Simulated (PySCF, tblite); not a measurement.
# C₆H₁₃GaN₂: geometry, infrared bands and NMR shifts

Aim: predict the infrared bands and NMR shifts of C₆H₁₃GaN₂ (`C[NH][GaH][C@@H]1C=CN(C)C1`).

The runs use tblite 0.8.0 and PySCF 2.14.0, with density-fitted response routines of our own; the level of theory stands in each step. All values are computed, except where a source is named. Atoms are numbered from 0 throughout.

## (1) Starting geometry

22 atoms, charge 0, multiplicity 1; geometry from: force field or distance geometry start.

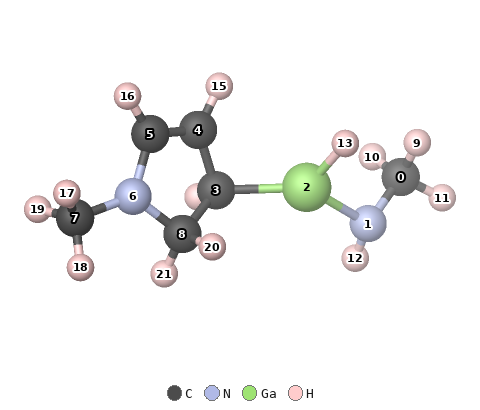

As it starts; carbon dark grey, nitrogen light blue, gallium green, hydrogen pink, atoms numbered.

## (2) Relaxing the molecule with GFN2-xTB

The job: settings as JSON, then the geometry in Å.

```
{"job": {"kind": "relax", "xc": "GFN2-xTB", "basis": "xTB"}, "charge": 0, "multiplicity": 1}
C      4.275500    -0.201900    -0.444300
N      3.208900    -1.083100     0.004300
Ga     1.571100    -0.086500     0.468400
C     -0.166400    -0.033800    -0.476900
C     -0.602100     1.351300    -0.275000
C     -1.889400     1.412200     0.009200
N     -2.418800     0.099200     0.046800
C     -3.844400    -0.226600     0.042900
C     -1.318800    -0.836000     0.103400
H      4.360600     0.597700     0.337400
H      4.102300     0.197900    -1.458900
H      5.233200    -0.754600    -0.431900
H      3.155800    -1.881900    -0.661900
H      2.075400     0.893100     1.521000
H     -0.110000    -0.254100    -1.550600
H      0.015400     2.240800    -0.354800
H     -2.469300     2.318300     0.204300
H     -4.356000     0.413500     0.793800
H     -3.944300    -1.284200     0.364100
H     -4.245800    -0.062500    -0.988100
H     -1.114300    -1.070500     1.159700
H     -1.529100    -1.729000    -0.514500
```

On the command line:

```console
OMP_NUM_THREADS=1 python probes_run.py task.json out
```

This one command runs all jobs of the session in turn.

The program printed:

```text
step      E/eV     max force
  0    -719.40482    2.134
  1    -719.63129    1.554
  2    -719.74675    0.677
  3    -719.78816    0.711
  4    -719.81001    0.372
  5    -719.82988    0.317
  6    -719.84324    0.297
  7    -719.85309    0.222
  8    -719.85957    0.190
  9    -719.86706    0.247
 10    -719.87548    0.249
 11    -719.88468    0.243
 12    -719.89365    0.209
 13    -719.90226    0.196
 14    -719.91108    0.243
 15    -719.92142    0.220
 16    -719.93325    0.258
 17    -719.94542    0.291
 18    -719.95725    0.272
 19    -719.96791    0.217
 20    -719.97648    0.189
 21    -719.98438    0.191
 22    -719.99196    0.216
 23    -719.99923    0.198
 24    -720.00712    0.217
 25    -720.01683    0.288
 26    -720.02863    0.331
 27    -720.04078    0.350
 28    -720.04890    0.290
 29    -720.05403    0.164
 30    -720.05879    0.135
 31    -720.06380    0.119
 32    -720.06717    0.124
 33    -720.07174    0.125
 34    -720.07537    0.137
 35    -720.07956    0.151
 36    -720.08460    0.165
 37    -720.09110    0.178
 38    -720.09794    0.196
 39    -720.10386    0.175
 40    -720.10848    0.131
 41    -720.11250    0.155
 42    -720.11679    0.168
 43    -720.12124    0.151
 44    -720.12476    0.181
 45    -720.12860    0.159
 46    -720.13241    0.162
 47    -720.13686    0.162
 48    -720.14060    0.134
 49    -720.14539    0.148
 50    -720.14910    0.180
 51    -720.15193    0.172
 52    -720.15405    0.107
 53    -720.15585    0.111
 54    -720.15754    0.108
 55    -720.15894    0.108
 56    -720.16022    0.092
 57    -720.16190    0.085
 58    -720.16423    0.107
 59    -720.16697    0.113
 60    -720.16985    0.138
 61    -720.17266    0.145
 62    -720.17568    0.120
 63    -720.17839    0.108
 64    -720.17995    0.128
 65    -720.18180    0.103
 66    -720.18347    0.087
 67    -720.18559    0.103
 68    -720.18815    0.109
 69    -720.19072    0.111
 70    -720.19299    0.107
 71    -720.19517    0.090
 72    -720.19730    0.108
 73    -720.19912    0.107
 74    -720.20067    0.105
 75    -720.20223    0.089
 76    -720.20400    0.089
 77    -720.20520    0.089
 78    -720.20685    0.074
 79    -720.20840    0.087
 80    -720.21009    0.091
 81    -720.21254    0.100
 82    -720.21497    0.089
 83    -720.21703    0.097
 84    -720.21884    0.100
 85    -720.22080    0.101
 86    -720.22362    0.120
 87    -720.22764    0.122
 88    -720.23163    0.129
 89    -720.23410    0.125
 90    -720.23758    0.109
 91    -720.23990    0.136
 92    -720.24182    0.129
 93    -720.24415    0.108
 94    -720.24643    0.112
 95    -720.24875    0.097
 96    -720.25053    0.087
 97    -720.25155    0.082
 98    -720.25232    0.067
 99    -720.25350    0.085
100    -720.25437    0.107
101    -720.25547    0.098
102    -720.25645    0.050
103    -720.25726    0.059
104    -720.25810    0.077
105    -720.25888    0.051
106    -720.25931    0.048
107    -720.25967    0.052
108    -720.26008    0.045
109    -720.26057    0.050
110    -720.26102    0.046
111    -720.26144    0.051
112    -720.26188    0.054
113    -720.26243    0.069
114    -720.26304    0.052
115    -720.26364    0.045
116    -720.26416    0.054
117    -720.26471    0.052
118    -720.26532    0.048
119    -720.26589    0.055
120    -720.26635    0.050
121    -720.26686    0.074
122    -720.26761    0.063
123    -720.26893    0.073
124    -720.27002    0.064
125    -720.27057    0.051
126    -720.27088    0.043
127    -720.27113    0.039
128    -720.27139    0.039
129    -720.27158    0.026
130    -720.27174    0.023
131    -720.27185    0.021
132    -720.27196    0.025
133    -720.27205    0.025
134    -720.27217    0.026
135    -720.27232    0.027
136    -720.27251    0.025
137    -720.27266    0.027
138    -720.27282    0.027
139    -720.27299    0.034
140    -720.27323    0.038
141    -720.27358    0.038
142    -720.27417    0.046
143    -720.27517    0.063
144    -720.27672    0.073
145    -720.27871    0.134
146    -720.27841    0.209
147    -720.28293    0.153
148    -720.28547    0.147
149    -720.28965    0.320
150    -720.29445    0.231
151    -720.29999    0.136
152    -720.30598    0.232
153    -720.31272    0.169
154    -720.32402    0.252
155    -720.33019    0.267
156    -720.33861    0.193
157    -720.34892    0.372
158    -720.34244    0.562
159    -720.36166    0.336
160    -720.36547    0.381
161    -720.37566    0.305
162    -720.38019    0.180
163    -720.38925    0.126
164    -720.39436    0.247
165    -720.40076    0.225
166    -720.40375    0.276
167    -720.40860    0.229
168    -720.41357    0.127
169    -720.41779    0.126
170    -720.42276    0.233
171    -720.42625    0.172
172    -720.43056    0.130
173    -720.43581    0.144
174    -720.43973    0.141
175    -720.44439    0.160
176    -720.44906    0.185
177    -720.45383    0.134
178    -720.45817    0.132
179    -720.46122    0.127
180    -720.46387    0.108
181    -720.46592    0.114
182    -720.46774    0.113
183    -720.46982    0.124
184    -720.47264    0.114
185    -720.47614    0.147
186    -720.47985    0.121
187    -720.48253    0.126
188    -720.48488    0.145
189    -720.48765    0.126
190    -720.49272    0.176
191    -720.49948    0.253
192    -720.50726    0.282
193    -720.51745    0.279
194    -720.52943    0.267
195    -720.53789    0.283
196    -720.55006    0.287
197    -720.56073    0.268
198    -720.57006    0.378
199    -720.57898    0.356
200    -720.59221    0.416
201    -720.60089    0.186
202    -720.60700    0.189
203    -720.60982    0.179
204    -720.61220    0.126
205    -720.61384    0.098
206    -720.61527    0.090
207    -720.61670    0.080
208    -720.61768    0.077
209    -720.61888    0.064
210    -720.62008    0.076
211    -720.62115    0.083
212    -720.62250    0.075
213    -720.62435    0.084
214    -720.62597    0.083
215    -720.62713    0.067
216    -720.62805    0.073
217    -720.62858    0.075
218    -720.62922    0.063
219    -720.62967    0.061
220    -720.63024    0.053
221    -720.63082    0.063
222    -720.63183    0.077
223    -720.63285    0.088
224    -720.63388    0.059
225    -720.63476    0.062
226    -720.63557    0.059
227    -720.63641    0.056
228    -720.63727    0.068
229    -720.63811    0.079
230    -720.63884    0.069
231    -720.63958    0.059
232    -720.64022    0.047
233    -720.64084    0.051
234    -720.64158    0.086
235    -720.64235    0.063
236    -720.64301    0.084
237    -720.64350    0.064
238    -720.64359    0.110
239    -720.64411    0.037
240    -720.64438    0.031
241    -720.64475    0.030
242    -720.64495    0.032
243    -720.64516    0.049
244    -720.64538    0.040
245    -720.64559    0.029
246    -720.64579    0.027
247    -720.64602    0.040
248    -720.64623    0.028
249    -720.64641    0.027
250    -720.64655    0.023
251    -720.64666    0.022
252    -720.64679    0.025
253    -720.64690    0.025
254    -720.64698    0.026
255    -720.64707    0.025
256    -720.64716    0.035
257    -720.64726    0.026
258    -720.64734    0.023
259    -720.64741    0.020
260    -720.64746    0.014
261    -720.64750    0.018
262    -720.64754    0.017
263    -720.64758    0.012
264    -720.64761    0.011
265    -720.64764    0.011
266    -720.64765    0.010
```

Run time: 4.1 s. Hardware: 1 thread of Arm Neoverse N1, shared host; peak memory 0.19 GiB.

Step by step: (not every step is listed)

```
step  energy from step 0 (eV)  largest force (eV/Å)
   0                   0.0000                2.1338
   1                  -0.2265                1.5538
   2                  -0.3419                0.6768
   3                  -0.3833                0.7105
   4                  -0.4052                0.3716
   5                  -0.4251                0.3168
   6                  -0.4384                0.2967
   7                  -0.4483                0.2224
   8                  -0.4547                0.1903
  33                  -0.6669                0.1250
  58                  -0.7594                0.1070
  83                  -0.8122                0.0973
 108                  -0.8553                0.0450
 133                  -0.8672                0.0253
 158                  -0.9376                0.5623
 183                  -1.0650                0.1244
 208                  -1.2129                0.0767
 233                  -1.2360                0.0511
 258                  -1.2425                0.0226
 261                  -1.2427                0.0177
 262                  -1.2427                0.0166
 263                  -1.2428                0.0119
 264                  -1.2428                0.0108
 265                  -1.2428                0.0107
 266                  -1.2428                0.0095
```

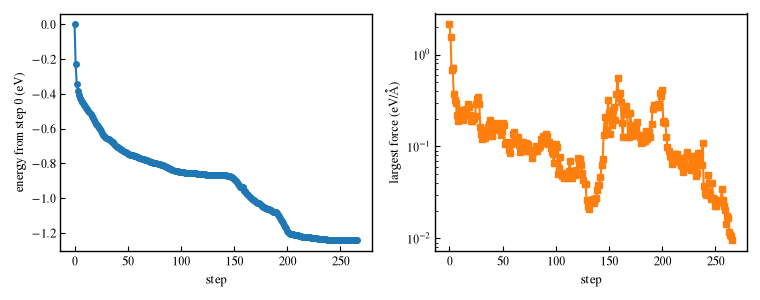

Energy and force, step by step.

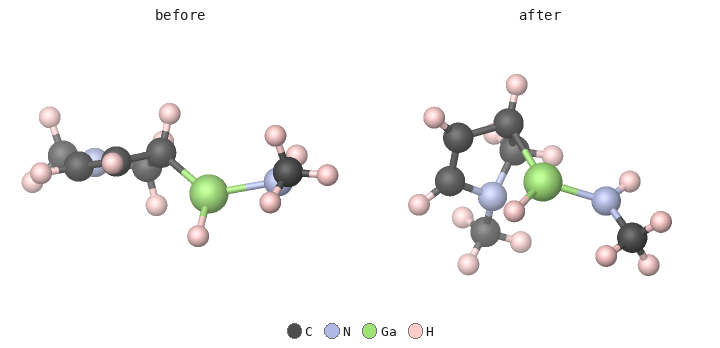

Before and after, at one scale.

Distances of close pairs at the start and the end, largest changes first:

```
   bond  before (Å)  after (Å)  change (Å)
 N1–Ga2       1.973      1.845      -0.128
 Ga2–C3       1.979      2.099      +0.121
Ga2–H13       1.524      1.569      +0.045
  C0–H9       1.121      1.093      -0.028
 N1–H12       1.042      1.015      -0.026
 C7–H17       1.111      1.089      -0.022
 C7–H19       1.118      1.097      -0.021
 C7–H18       1.110      1.091      -0.019
```

The next job starts from the end point, and lists it.

## (3) Harmonic vibrations with GFN2-xTB

The job: settings as JSON, then the geometry in Å.

```
{"job": {"kind": "ir", "xc": "GFN2-xTB", "basis": "xTB"}, "charge": 0, "multiplicity": 1}
C      3.345137    -0.555256     0.855129
N      2.189525    -0.746055    -0.016762
Ga     0.999034     0.578689    -0.496948
C     -0.519878     0.352005    -1.928433
C     -1.307315     1.537687    -1.521310
C     -1.695973     1.339250    -0.258453
N     -1.206223     0.078370     0.193865
C     -1.909632    -0.533250     1.301742
C     -1.152650    -0.711227    -1.035036
H      3.277207     0.438772     1.304494
H      4.293625    -0.623141     0.310629
H      3.358679    -1.295765     1.663166
H      2.263792    -1.631076    -0.508378
H      1.185134     1.968334     0.206273
H     -0.480314     0.125970    -2.990996
H     -1.466132     2.417483    -2.118833
H     -2.233208     1.981216     0.416688
H     -1.903493     0.141932     2.156659
H     -1.400806    -1.455749     1.584071
H     -2.948445    -0.767462     1.037126
H     -0.534623    -1.606442    -0.895643
H     -2.163852    -1.014899    -1.360585
```

The program printed:

```text
mode    cm-1     km/mol
  1      48.6      0.40
  2      68.9      0.20
  3      75.3      0.30
  4     112.4      3.06
  5     167.7     17.94
  6     183.4      1.95
  7     192.3      4.75
  8     210.5      1.81
  9     273.1     14.72
 10     333.2      6.37
 11     339.2     14.42
 12     407.8    122.59
 13     454.4     28.00
 14     465.7     12.71
 15     516.0    161.27
 16     552.7      4.09
 17     563.5     46.67
 18     635.7      1.10
 19     727.4     19.03
 20     768.1      6.20
 21     784.2      4.02
 22     887.1     22.85
 23     956.7     11.56
 24     973.4     11.96
 25    1013.4     50.28
 26    1026.6      2.02
 27    1029.9     12.30
 28    1046.5     17.56
 29    1080.2     79.72
 30    1085.7      1.69
 31    1103.8      2.61
 32    1110.0      9.16
 33    1154.2      6.95
 34    1184.3      5.51
 35    1226.0      0.20
 36    1248.8     17.29
 37    1254.6     12.70
 38    1309.0     23.19
 39    1320.3     39.18
 40    1412.6      0.29
 41    1413.2      5.22
 42    1478.4      5.56
 43    1479.1      4.82
 44    1482.4      3.28
 45    1484.0      1.84
 46    1499.8      4.95
 47    1593.5    450.81
 48    1613.1     13.75
 49    2801.6    160.25
 50    2893.7     66.41
 51    2899.6     42.22
 52    2914.4     71.60
 53    2918.5     98.52
 54    2955.9     28.05
 55    2993.5     56.51
 56    3003.6     19.82
 57    3019.6     17.14
 58    3112.8      8.75
 59    3129.1     37.20
 60    3342.0     11.31
```

Wall time 1.7 s (1 thread of Arm Neoverse N1, shared host); peak memory 0.19 GiB.

The strongest bands and the atoms that carry them (share of the mass-weighted mode):

```
cm⁻¹  km/mol                                  atoms
 408   122.6                     H13 48 %, H12 25 %
 516   161.3  N1 34 %, Ga2 22 %, H13 20 %, H12 11 %
1080    79.7                       N1 43 %, C0 42 %
1594   450.8                               H13 98 %
2802   160.2                               H21 92 %
2894    66.4                     H11 50 %, H10 41 %
2914    71.6                               H19 93 %
2918    98.5                     H10 52 %, H11 43 %
```

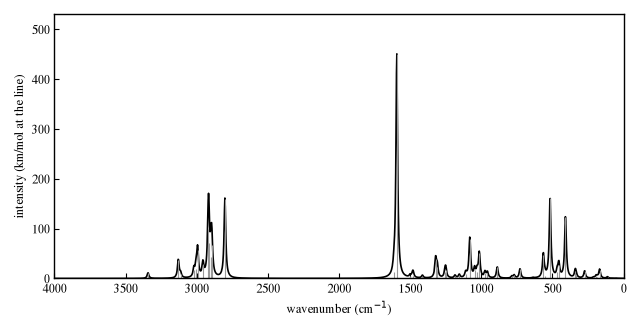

The infrared spectrum from these modes, unscaled. Lines are broadened to a width of 14 cm⁻¹ (Lorentzian).

(Part 1 of 2 ends here.)
